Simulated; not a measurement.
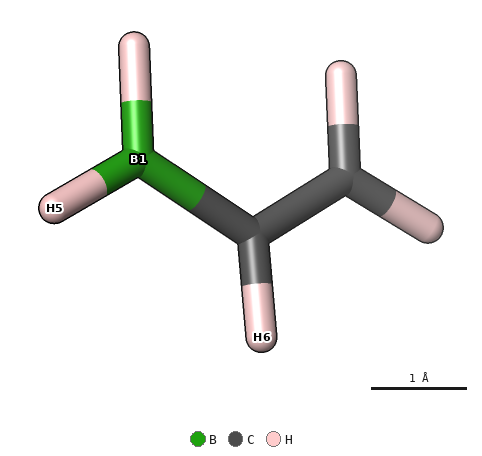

*The structure as given in the input (stick view, seen at a tilt; atoms are numbered from 1 in the order of the input).*

Bond lengths as drawn: B–C 1.53 Å, B–H 1.20 Å, C–C 1.34 Å and C–H 1.09 Å.

# C$_{2}$H$_{5}$B (charge −1): geometry relaxation

The run: geometry relaxation of C$_{2}$H$_{5}$B, charge −1, multiplicity 2. Method and program: B3LYP/def2-SVP, UKS.

The geometry comes from this level: PBE0-D4/def2-TZVP. Figures and captions count atoms from 1; the log counts them from 0 in places.

Input file:
```yaml
crystal:
  periodic: [false, false, false]
  atoms:
    - {symbol: B, position_ang: [-0.619200, 0.876300, -0.693900]}
    - {symbol: C, position_ang: [0.322000, 0.273500, 0.357500]}
    - {symbol: C, position_ang: [0.459500, -1.054300, 0.465500]}
    - {symbol: H, position_ang: [-1.226400, 0.135900, -1.414800]}
    - {symbol: H, position_ang: [-0.762800, 2.058300, -0.813400]}
    - {symbol: H, position_ang: [0.897400, 0.899500, 1.037300]}
    - {symbol: H, position_ang: [-0.092700, -1.722500, -0.189400]}
    - {symbol: H, position_ang: [1.114300, -1.523800, 1.195500]}
basis:
  gaussian:
    orbitals: def2-SVP
magnetization:
  spin_polarized: true
  initial_magnetization: 1
relax: {}
total_charge: -1
hamiltonian:
  xc: {name: B3LYP}
```

Machine: 1 thread of Arm Neoverse V2, 24 GiB of memory available, shared host.

Run as:
```bash
dft run molecule.yaml --threads 1 --pin off --max-ram 3480MiB --events-out events.jsonl --progress --plain --runs-dir runs
```

The program's output:
```
The last accepted step is kept in runs//last_step.txt (removed where the run ends without a failure and the disk answers)
Functional definition: B3LYP
  name "B3LYP"
  parameter a0 = 0.2
  parameter ax = 0.72
  parameter ac = 0.81
  exchange = (1 - a0 - ax)*slater_x + ax*b88_x + a0*exact_x
  correlation = (1 - ac)*vwn_rpa_c + ac*lyp_c
772 factors; integrals over basis functions are off by at most 3.5e-4 eV
mean field evaluation 1: about -2826.3649 eV, gradient 1.8e1 eV
mean field evaluation 2: about -2826.3025 eV, gradient 1.9e1 eV
mean field evaluation 4: about -2828.5181 eV, gradient 1.0e0 eV
mean field evaluation 8: about -2828.5448 eV, gradient 3.5e-2 eV
mean field evaluation 16: about -2828.5448 eV, gradient 2.3e-5 eV
mean field -2828.54480969 eV, -103.9471044996 hartree, gradient 2.3e-5 eV, S^2 0.762461; 0 other end points of the search recorded, 0 dependent functions left out
the calculation of the forces begins
reference -2828.54504627 eV, -103.9471131937 hartree; 12, 11 occupied and 55, 56 virtual orbitals, 772 factors
relax step   1: F+E_penalty+E_count = -2828.54480969 eV  Δ(F+E_penalty+E_count) = +0.000e0 eV  max|allowed force component| = 2.086e0 eV/Å  Δτ_max = 0.0000 Å  (29 SCF iters, accepted)
these checks for a lower state are left out or cut short: starts, cluster_reference, orbital_swaps, neighbouring_geometries, increment
772 factors; integrals over basis functions are off by at most 3.9e-4 eV
mean field -2828.70424451 eV, -103.9529636210 hartree, gradient 2.0e-5 eV, S^2 0.763838; 0 other end points of the search recorded, 0 dependent functions left out
the calculation of the forces begins
reference -2828.70447991 eV, -103.9529722718 hartree; 12, 11 occupied and 55, 56 virtual orbitals, 772 factors
relax step   2: F+E_penalty+E_count = -2828.70424451 eV  Δ(F+E_penalty+E_count) = -1.594e-1 eV  max|allowed force component| = 7.224e-1 eV/Å  Δτ_max = 0.1083 Å  (33 SCF iters, accepted)
these checks for a lower state are left out or cut short: starts, cluster_reference, orbital_swaps, neighbouring_geometries, increment
772 factors; integrals over basis functions are off by at most 4.2e-4 eV
mean field evaluation 32: about -2828.7337 eV, gradient 2.3e-5 eV
mean field -2828.73367709 eV, -103.9540452484 hartree, gradient 2.3e-5 eV, S^2 0.764252; 0 other end points of the search recorded, 0 dependent functions left out
the calculation of the forces begins
reference -2828.73391152 eV, -103.9540538637 hartree; 12, 11 occupied and 55, 56 virtual orbitals, 772 factors
relax step   3: F+E_penalty+E_count = -2828.73367709 eV  Δ(F+E_penalty+E_count) = -2.943e-2 eV  max|allowed force component| = 7.807e-2 eV/Å  Δτ_max = 0.0900 Å  (32 SCF iters, accepted)
these checks for a lower state are left out or cut short: starts, cluster_reference, orbital_swaps, neighbouring_geometries, increment
772 factors; integrals over basis functions are off by at most 4.2e-4 eV
mean field -2828.73527755 eV, -103.9541040645 hartree, gradient 1.1e-5 eV, S^2 0.764091; 0 other end points of the search recorded, 0 dependent functions left out
the calculation of the forces begins
reference -2828.73551179 eV, -103.9541126726 hartree; 12, 11 occupied and 55, 56 virtual orbitals, 772 factors
relax step   4: F+E_penalty+E_count = -2828.73527755 eV  Δ(F+E_penalty+E_count) = -1.600e-3 eV  max|allowed force component| = 4.151e-2 eV/Å  Δτ_max = 0.0170 Å  (28 SCF iters, accepted)
these checks for a lower state are left out or cut short: starts, cluster_reference, orbital_swaps, neighbouring_geometries, increment
772 factors; integrals over basis functions are off by at most 4.2e-4 eV
mean field -2828.73544864 eV, -103.9541103517 hartree, gradient 6.7e-6 eV, S^2 0.764056; 0 other end points of the search recorded, 0 dependent functions left out
the calculation of the forces begins
reference -2828.73568278 eV, -103.9541189561 hartree; 12, 11 occupied and 55, 56 virtual orbitals, 772 factors
relax step   5: F+E_penalty+E_count = -2828.73544864 eV  Δ(F+E_penalty+E_count) = -1.711e-4 eV  max|allowed force component| = 1.351e-2 eV/Å  Δτ_max = 0.0056 Å  (27 SCF iters, accepted)
these checks for a lower state are left out or cut short: starts, cluster_reference, orbital_swaps, neighbouring_geometries, increment
772 factors; integrals over basis functions are off by at most 4.2e-4 eV
mean field -2828.73544733 eV, -103.9541103035 hartree, gradient 1.6e-5 eV, S^2 0.764052; 0 other end points of the search recorded, 0 dependent functions left out
the calculation of the forces begins
reference -2828.73568153 eV, -103.9541189104 hartree; 12, 11 occupied and 55, 56 virtual orbitals, 772 factors
relax step   6: F+E_penalty+E_count = -2828.73544733 eV  Δ(F+E_penalty+E_count) = +1.313e-6 eV  max|allowed force component| = 5.875e-3 eV/Å  Δτ_max = 0.0037 Å  (26 SCF iters, rejected (line search))
these checks for a lower state are left out or cut short: starts, cluster_reference, orbital_swaps, neighbouring_geometries, increment
772 factors; integrals over basis functions are off by at most 4.2e-4 eV
mean field -2828.73546694 eV, -103.9541110242 hartree, gradient 3.0e-5 eV, S^2 0.764050; 0 other end points of the search recorded, 0 dependent functions left out
the calculation of the forces begins
reference -2828.73570113 eV, -103.9541196305 hartree; 12, 11 occupied and 55, 56 virtual orbitals, 772 factors
relax step   7: F+E_penalty+E_count = -2828.73546694 eV  Δ(F+E_penalty+E_count) = -1.830e-5 eV  max|allowed force component| = 1.574e-3 eV/Å  Δτ_max = 0.0018 Å  (23 SCF iters, accepted)
772 factors; integrals over basis functions are off by at most 4.2e-4 eV
mean field evaluation 64: about -2828.7354 eV, gradient 1.1e-1 eV
```

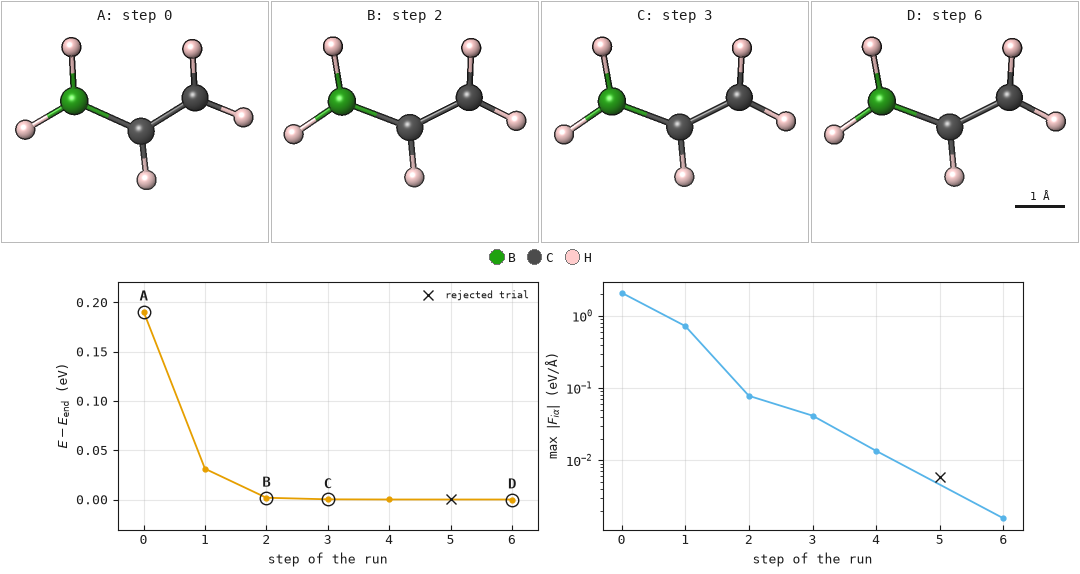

*Frames of the relaxation (ball-and-stick view, seen at a tilt) above the curves, on which the letters mark them (the first geometry is step 0 here and step 1 in the log).*

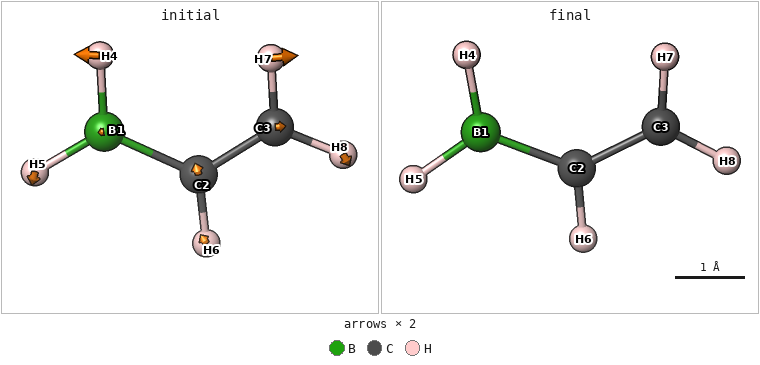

*Before (left) and after (right) the relaxation, at one scale (ball-and-stick view, seen at a tilt). The orange arrows give the displacements, magnified 2 times.*

Over 6 geometry steps the energy falls by 0.191 eV. Largest force component: 2.1 eV/Å at the start, 0.0016 eV/Å at the end. The line search rejected the trial step at point 5 (counted from 0) and went back. The largest move after the best rigid fit is that of H7, 0.21 Å. By element the largest moves are H 0.21 Å, C 0.10 Å, B 0.05 Å. Among the contacts that change: C2–C3 1.339 → 1.395 Å, B1–H4 1.199 → 1.233 Å, B1–C2 1.534 → 1.513 Å, C2–H6 1.089 → 1.108 Å. Among the angles that change: B1–C2–C3 120.5° → 130.0°, B1–C2–H6 121.7° → 116.8°, C3–C2–H6 117.7° → 113.2°. (Atoms are counted from 1 in the order of the input.)

```
mean field -2828.73546694 eV, -103.9541110242 hartree, gradient 3.0e-5 eV, S^2 0.764050; 1 other end points of the search recorded, 0 dependent functions left out
the calculation of the forces begins
reference -2828.73570113 eV, -103.9541196305 hartree; 12, 11 occupied and 55, 56 virtual orbitals, 772 factors
Total energy: -2828.73570113 eV, -103.9541196305 hartree
Atom 0 at    -0.637725     0.919548    -0.713652 Å, force    -0.000488     0.000605     0.000481 eV/Å
Atom 1 at     0.263159     0.232253     0.289188 Å, force    -0.000364    -0.001574     0.000377 eV/Å
Atom 2 at     0.494070    -1.126552     0.502216 Å, force    -0.000431     0.001252    -0.000017 eV/Å
Atom 3 at    -1.319527     0.278069    -1.515570 Å, force    -0.000441     0.000234    -0.000869 eV/Å
Atom 4 at    -0.719708     2.147349    -0.761606 Å, force     0.000078     0.000401     0.000212 eV/Å
Atom 5 at     0.840683     0.885986     0.972983 Å, force     0.000845    -0.000116    -0.000858 eV/Å
Atom 6 at    -0.011606    -1.892268    -0.102677 Å, force     0.001110    -0.000783    -0.000081 eV/Å
Atom 7 at     1.182755    -1.501485     1.273418 Å, force    -0.000309    -0.000019     0.000754 eV/Å
Dipole moment:     0.366281    -0.404211     0.403079 e Å
```

Trajectory as extended XYZ (Å, eV, eV/Å), 7 frames, from step=1 to step=7:
```
8
Properties=species:S:1:pos:R:3:forces:R:3 step=1 energy=-2828.54481
B    -0.6192    0.8763   -0.6939    0.7153   0.1672   0.8211
C     0.3220    0.2735    0.3575   -1.2675   1.8626  -1.3760
C     0.4595   -1.0543    0.4655    0.6573  -2.0859   0.6722
H    -1.2264    0.1359   -1.4148   -0.3894  -0.3728  -0.4578
H    -0.7628    2.0583   -0.8134   -0.1343   0.7613  -0.1250
H     0.8974    0.8995    1.0373    0.2841   0.3134   0.3360
H    -0.0927   -1.7225   -0.1894   -0.1667  -0.3032  -0.2012
H     1.1143   -1.5238    1.1955    0.3011  -0.3427   0.3307
8
Properties=species:S:1:pos:R:3:forces:R:3 step=2 energy=-2828.70424
B    -0.6283    0.9146   -0.7031    0.4076  -0.1977   0.4599
C     0.2953    0.2561    0.3270   -0.6498   0.5999  -0.7224
C     0.4800   -1.1002    0.4871    0.2666  -0.5230   0.2860
H    -1.2665    0.1984   -1.4580   -0.1695  -0.0621  -0.1960
H    -0.7575    2.1238   -0.8055    0.0031   0.2075   0.0110
H     0.8703    0.9024    1.0069    0.1378   0.0688   0.1604
H    -0.0542   -1.8152   -0.1487   -0.0345  -0.0744  -0.0426
H     1.1529   -1.5370    1.2385    0.0386  -0.0189   0.0436
8
Properties=species:S:1:pos:R:3:forces:R:3 step=3 energy=-2828.73368
B    -0.6361    0.9209   -0.7112    0.0251  -0.0781   0.0196
C     0.2704    0.2396    0.2966   -0.0637  -0.0178  -0.0618
C     0.4938   -1.1236    0.5020    0.0013   0.0001  -0.0024
H    -1.3122    0.2579   -1.5076    0.0381   0.0732   0.0470
H    -0.7289    2.1493   -0.7718    0.0081  -0.0476   0.0082
H     0.8471    0.8951    0.9802   -0.0005  -0.0331  -0.0051
H    -0.0210   -1.8775   -0.1139    0.0403   0.0385   0.0479
H     1.1790   -1.5187    1.2700   -0.0486   0.0649  -0.0535
8
Properties=species:S:1:pos:R:3:forces:R:3 step=4 energy=-2828.73528
B    -0.6359    0.9191   -0.7125   -0.0367   0.0074  -0.0225
C     0.2631    0.2347    0.2924    0.0413  -0.0415   0.0081
C     0.4939   -1.1258    0.5025   -0.0144   0.0202  -0.0068
H    -1.3170    0.2733   -1.5129    0.0087   0.0097   0.0077
H    -0.7227    2.1468   -0.7648    0.0076  -0.0075   0.0051
H     0.8428    0.8891    0.9739   -0.0068  -0.0092   0.0057
H    -0.0141   -1.8874   -0.1062    0.0081   0.0020   0.0108
H     1.1818   -1.5069    1.2720   -0.0078   0.0188  -0.0080
8
Properties=species:S:1:pos:R:3:forces:R:3 step=5 energy=-2828.73545
B    -0.6378    0.9193   -0.7137    0.0010   0.0034   0.0024
C     0.2630    0.2327    0.2893    0.0053  -0.0135   0.0071
C     0.4938   -1.1264    0.5020   -0.0011   0.0111   0.0004
H    -1.3187    0.2765   -1.5150   -0.0034   0.0043  -0.0041
H    -0.7189    2.1472   -0.7611   -0.0047   0.0003  -0.0044
H     0.8402    0.8866    0.9732    0.0016  -0.0024  -0.0023
H    -0.0126   -1.8915   -0.1029    0.0032  -0.0021   0.0005
H     1.1832   -1.5015    1.2726   -0.0020  -0.0011   0.0004
8
Properties=species:S:1:pos:R:3:forces:R:3 step=6 energy=-2828.73545 accepted=F
B    -0.6382    0.9197   -0.7133    0.0009   0.0006  -0.0043
C     0.2634    0.2321    0.2888    0.0018  -0.0008  -0.0021
C     0.4938   -1.1266    0.5027    0.0021  -0.0035  -0.0035
H    -1.3198    0.2789   -1.5162    0.0000  -0.0005   0.0034
H    -0.7210    2.1476   -0.7608    0.0028  -0.0014   0.0011
H     0.8428    0.8858    0.9711   -0.0059   0.0011   0.0044
H    -0.0097   -1.8928   -0.1034   -0.0042   0.0014   0.0029
H     1.1808   -1.5017    1.2754    0.0023   0.0031  -0.0020
8
Properties=species:S:1:pos:R:3:forces:R:3 step=7 energy=-2828.73547
B    -0.6377    0.9195   -0.7137   -0.0005   0.0006   0.0005
C     0.2632    0.2323    0.2892   -0.0004  -0.0016   0.0004
C     0.4941   -1.1266    0.5022   -0.0004   0.0013   0.0000
H    -1.3195    0.2781   -1.5156   -0.0004   0.0002  -0.0009
H    -0.7197    2.1473   -0.7616    0.0001   0.0004   0.0002
H     0.8407    0.8860    0.9730    0.0008  -0.0001  -0.0009
H    -0.0116   -1.8923   -0.1027    0.0011  -0.0008  -0.0001
H     1.1828   -1.5015    1.2734   -0.0003   0.0000   0.0008
```

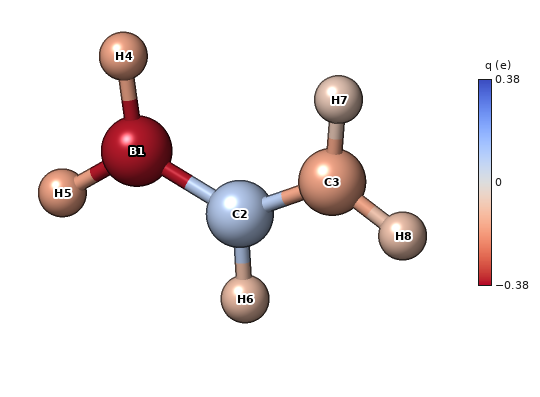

*Mulliken charges, as the colour of each atom (ball-and-stick view, seen at a tilt; atoms are numbered from 1 in the order of the input).*

By element: B −0.36, C −0.16 to +0.09 and H −0.16 to −0.06 e.

Summary:

| quantity | value |
| --- | --- |
| outcome | converged |
| total energy | −103.954120 hartree |
| basis functions | 67 |
| largest force | 0.002 eV/Å |
| ⟨S²⟩ | 0.764 |
| SCF solution under orbital rotations | stable |
| wall time | 17 s |
| peak memory | 0.14 GiB |
